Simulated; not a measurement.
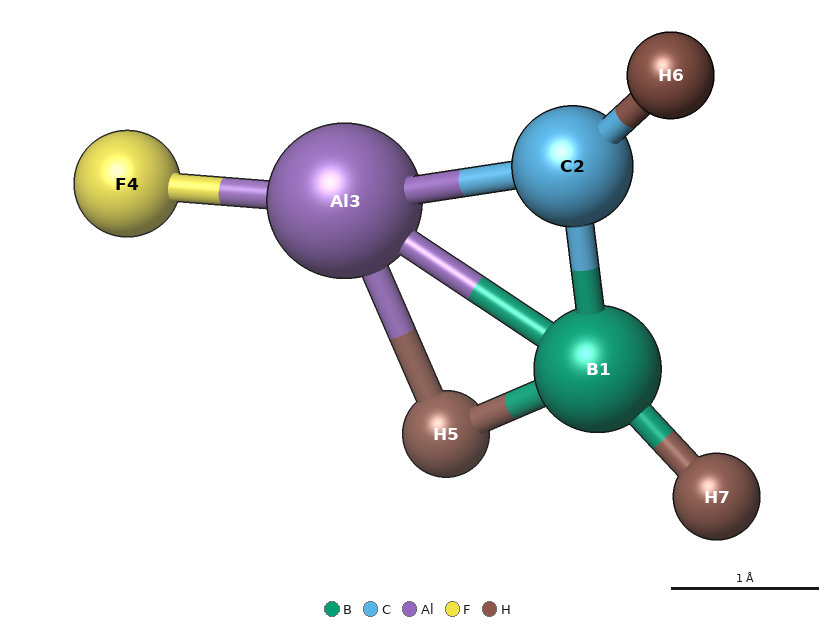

Atoms carry their numbers in the input. The computed structure is the end point of a PBE0-D4/def2-TZVP optimisation. No frequency run is at hand to confirm it as a minimum.

Give these bond angles: B1–C2–H6, B1–Al3–C2, B1–Al3–F4, B1–H5–Al3, C2–B1–Al3, C2–B1–H5, C2–Al3–F4, C2–Al3–H5, Al3–B1–H5, Al3–B1–H7, Al3–C2–H6, F4–Al3–H5.

| angle | degrees |
| --- | --- |
| B1–C2–H6 | 129.4 |
| B1–Al3–C2 | 43.2 |
| B1–Al3–F4 | 149.2 |
| B1–H5–Al3 | 85.5 |
| C2–B1–Al3 | 56.7 |
| C2–B1–H5 | 112.7 |
| C2–Al3–F4 | 167.7 |
| C2–Al3–H5 | 81.6 |
| Al3–B1–H5 | 56.0 |
| Al3–B1–H7 | 164.4 |
| Al3–C2–H6 | 150.4 |
| F4–Al3–H5 | 110.8 |

Timing: the PBE0-D4/def2-TZVP run behind this (7 atoms in its input) needed 15 s of wall time on 2 threads of Arm Neoverse V2. The host was shared, and the program was a development build.
